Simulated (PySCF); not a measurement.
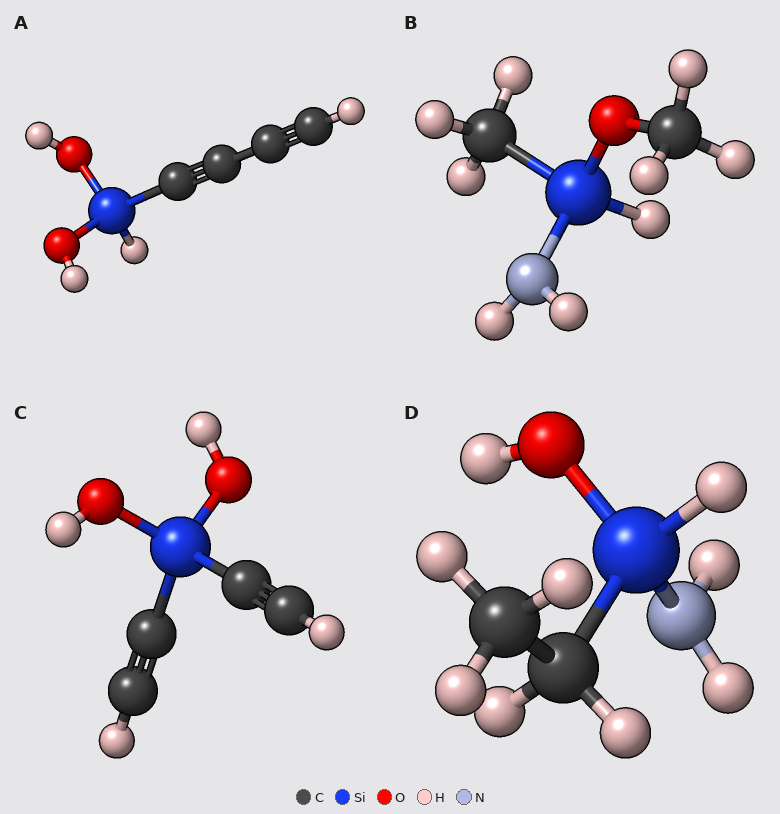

(Drawn from a calculation with PySCF.)

```xyz
11
charge 0, multiplicity 1
C     3.7396   -1.0735    0.3547
C     2.6089   -0.7158    0.1398
C     1.3291   -0.3224   -0.0928
C     0.1840    0.0269   -0.2857
Si   -1.5714    0.5265   -0.6195
O    -1.8719    2.0426   -0.1425
O    -2.5674   -0.4306    0.2537
H     4.7247   -1.3819    0.5386
H    -1.8479    0.4962   -2.0470
H    -2.1970    2.2127    0.7375
H    -2.5252   -1.3779    0.1772
```

> Which picture belongs to the input above?

A. The file holds C4H4O2Si, `C#CC#C[SiH](O)O`.

Timing: 4 timed runs behind this (inputs of 11 to 14 atoms) needed 41 to 77 s of wall time each, on one thread of AMD EPYC or Intel Xeon at 2.5 GHz. The hosts were shared, so the times are rough.
